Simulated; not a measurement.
# Bands of honeycomb GeSe monolayer along high-symmetry lines

Honeycomb GeSe monolayer, with a = 3.620 Å in the plane. These bands were taken from an r²SCAN calculation by the program (a plane-wave cutoff of 500 eV and 18 × 18 × 1 k-points). Zero is the top of the valence band.

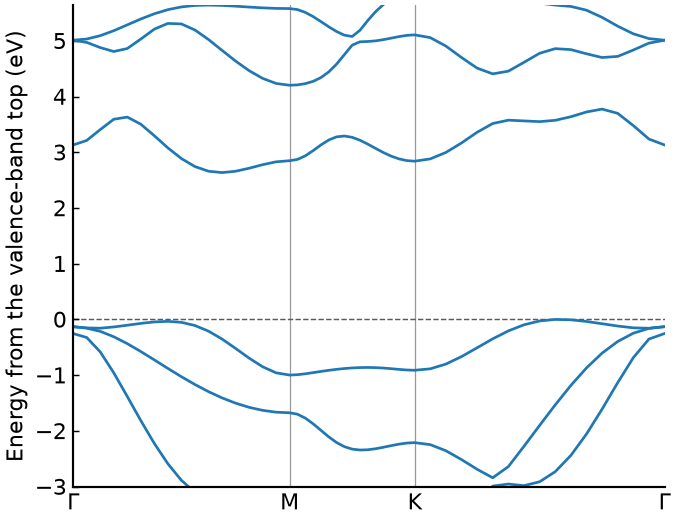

**Where on the path is the highest filled state?** Between Γ and K (about 44 % of the way from Γ).

**Where is the bottom of the conduction band?** Between M and Γ (about 31 % of the way from M).

**Is the gap on this path direct, and how large is it?** Indirect, 2.64 eV; the smallest vertical gap is 2.85 eV.

Spin–orbit coupling isn't included.

Measured cost: 18 s on 4 threads of Arm Neoverse V1, shared host (SCF, bands and DOS, r2SCAN-D4, GeSe, 2 atoms, k-mesh 18×18×1, cutoff 500 eV).
